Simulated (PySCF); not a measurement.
Run report: SiNH$_{7}$O, geometry relaxation

System: SiNH$_{7}$O.
Method: PBE0-D3(BJ)/def2-TZVPD geometry optimisation, gas phase (PySCF 2.14.0).

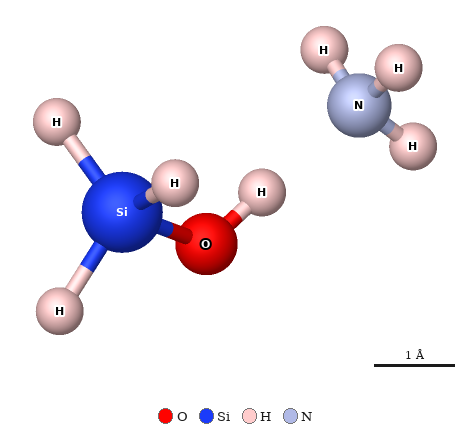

*The starting structure (ball-and-stick view, seen at a tilt).*

Bond lengths as drawn: H–N 1.00 to 1.01 Å, H–O 1.00 Å, H–Si 1.46 to 1.47 Å and O–Si 1.62 Å.

Input file
```
{"job": {"xc": "PBE0", "basis": "def2-TZVPD", "d3": "d3bj", "grid": 2, "kind": "geom", "shake": 0.01}, "charge": 0, "multiplicity": 1, "parts": [{"atoms": "0-5", "charge": 0, "multiplicity": 1}, {"atoms": "6-9", "charge": 0, "multiplicity": 1}]}
O      0.593376     0.206781    -0.631813
Si    -0.585395    -0.254526     0.377921
H      0.415592     0.330142    -1.606756
H      0.129047    -0.273738     1.666864
H     -1.714766     0.677912     0.372948
H     -1.097507    -1.571150     0.012735
N      0.219278     0.506159    -3.348262
H     -0.620857     1.026808    -3.564787
H      0.990605     1.012213    -3.731760
H      0.147482    -0.402727    -3.780589
```

The first line tells a small driver script what to run in PySCF; the rest is the geometry in Å.

Launched with:
```bash
OMP_NUM_THREADS=1 python <driver script> task.json out
```

The program's output
```
step   0  E = -423.51949209  max force = 0.018542
step   1  E = -423.52219850  max force = 0.005956
step   2  E = -423.52233347  max force = 0.000722
step   3  E = -423.52234705  max force = 0.000240
optimisation converged
```

Trajectory as extended XYZ (Å, eV, eV/Å), 4 frames, from step=0 to step=3
```
10
Properties=species:S:1:pos:R:3:forces:R:3 step=0 energy=-11524.55239
O     0.5934    0.2068   -0.6318    0.2139   0.2998  -0.9535
Si   -0.5854   -0.2545    0.3779    0.7289   0.1909   0.0033
H     0.4156    0.3301   -1.6068    0.1218  -0.1046   0.5020
H     0.1290   -0.2737    1.6669   -0.2663  -0.1108   0.3899
H    -1.7148    0.6779    0.3730   -0.4408   0.3072   0.1339
H    -1.0975   -1.5712    0.0127   -0.3113  -0.6004   0.0026
N     0.2193    0.5062   -3.3483   -0.6066  -0.0521   0.4019
H    -0.6209    1.0268   -3.5648   -0.0565  -0.0276  -0.0336
H     0.9906    1.0122   -3.7318    0.5221   0.1513  -0.2926
H     0.1475   -0.4027   -3.7806    0.0949  -0.0537  -0.1538
10
Properties=species:S:1:pos:R:3:forces:R:3 step=1 energy=-11524.62603
O     0.6822    0.2098   -0.6416    0.0661  -0.0475   0.3062
Si   -0.4718   -0.2672    0.4110   -0.0773   0.0210   0.0279
H     0.4549    0.3031   -1.5893   -0.0909   0.0225  -0.1877
H     0.1058   -0.3239    1.7808    0.0787   0.0276  -0.1016
H    -1.6294    0.6767    0.4458    0.0053  -0.0121  -0.0285
H    -1.0170   -1.6184    0.0873    0.0016  -0.0025  -0.0301
N     0.1377    0.5211   -3.3765    0.0632  -0.0419  -0.0252
H    -0.6225    1.1473   -3.6130   -0.0066   0.0059   0.0093
H     0.9883    0.9201   -3.7581   -0.0275   0.0075   0.0069
H    -0.0250   -0.3528   -3.8641   -0.0126   0.0196   0.0228
10
Properties=species:S:1:pos:R:3:forces:R:3 step=2 energy=-11524.62970
O     0.6763    0.2109   -0.6362    0.0263   0.0076   0.0135
Si   -0.4806   -0.2669    0.4095   -0.0303  -0.0027   0.0371
H     0.4436    0.3079   -1.5866    0.0009   0.0000  -0.0362
H     0.1237   -0.3184    1.7641    0.0234   0.0044  -0.0102
H    -1.6373    0.6768    0.4445   -0.0098  -0.0119  -0.0127
H    -1.0215   -1.6193    0.0814   -0.0114   0.0052  -0.0111
N     0.1443    0.5182   -3.3744    0.0002  -0.0004  -0.0002
H    -0.6187    1.1443   -3.6036    0.0009  -0.0014   0.0089
H     0.9902    0.9204   -3.7614   -0.0006  -0.0003   0.0012
H    -0.0236   -0.3546   -3.8610    0.0003  -0.0006   0.0097
10
Properties=species:S:1:pos:R:3:forces:R:3 step=3 energy=-11524.63007
O     0.6750    0.2121   -0.6399   -0.0014   0.0052  -0.0003
Si   -0.4827   -0.2656    0.4059    0.0124  -0.0014   0.0065
H     0.4446    0.3073   -1.5921    0.0024   0.0002  -0.0026
H     0.1309   -0.3151    1.7563   -0.0009   0.0001   0.0006
H    -1.6420    0.6747    0.4402   -0.0047  -0.0037  -0.0044
H    -1.0243   -1.6176    0.0766   -0.0069   0.0025  -0.0032
N     0.1456    0.5177   -3.3697   -0.0038   0.0022  -0.0104
H    -0.6183    1.1433   -3.5968    0.0008  -0.0019   0.0087
H     0.9902    0.9200   -3.7594    0.0012  -0.0010  -0.0004
H    -0.0235   -0.3558   -3.8545    0.0009  -0.0023   0.0054
```

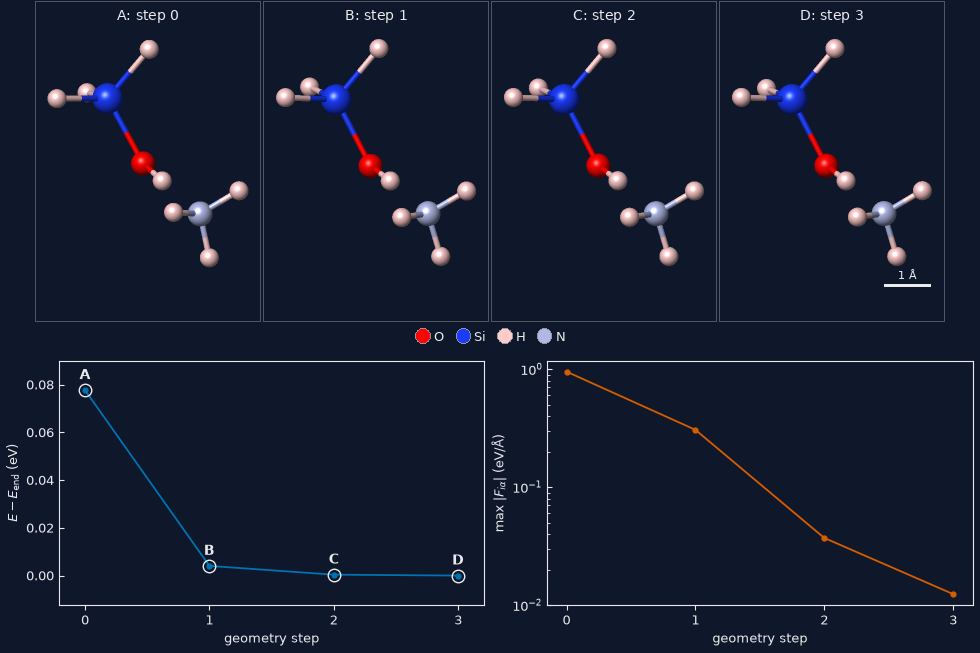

*Frames of the relaxation (ball-and-stick view, seen at a tilt) above the curves, on which the letters mark them (steps are counted from 0).*

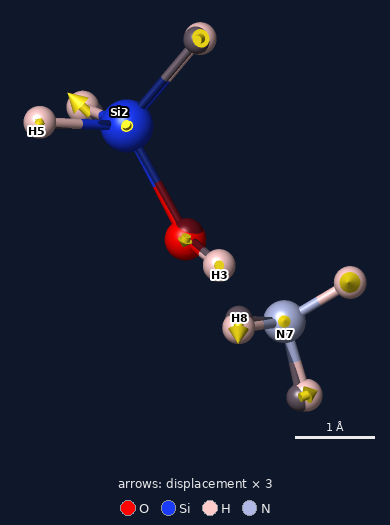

*Start (faint) and end (solid) with the displacements as yellow arrows, magnified 3 times (ball-and-stick view, seen at a tilt). The two geometries are laid on each other by the best rigid fit.*

H4 moves most after the best rigid fit: 0.14 Å. By element the largest moves are H 0.14 Å, O 0.06 Å, Si 0.04 Å, N 0.04 Å. Distances before and after: Si2–H5 1.465 → 1.493 Å, N7–H9 0.999 → 1.013 Å, O1–H3 0.999 → 0.984 Å, O1–Si2 1.619 → 1.632 Å. Among the angles that change: O1–Si2–H4 101.3° → 107.4°, H4–Si2–H5 112.6° → 108.7°, H4–Si2–H6 112.2° → 108.7°. The energy falls by 0.078 eV in 3 geometry steps. The largest force component goes from 0.95 to 0.012 eV/Å. (Atoms are counted from 1 in the order of the input.)

Results in brief

- outcome: converged
- total energy: −423.522347 hartree
- dipole moment: 4.11 D
- point group: C1
- hardware: 1 CPU thread, shared host
- wall time: 59 s
- peak memory: 0.78 GiB

Hardware used: one thread of Arm Neoverse N1. The machine was shared with other jobs.
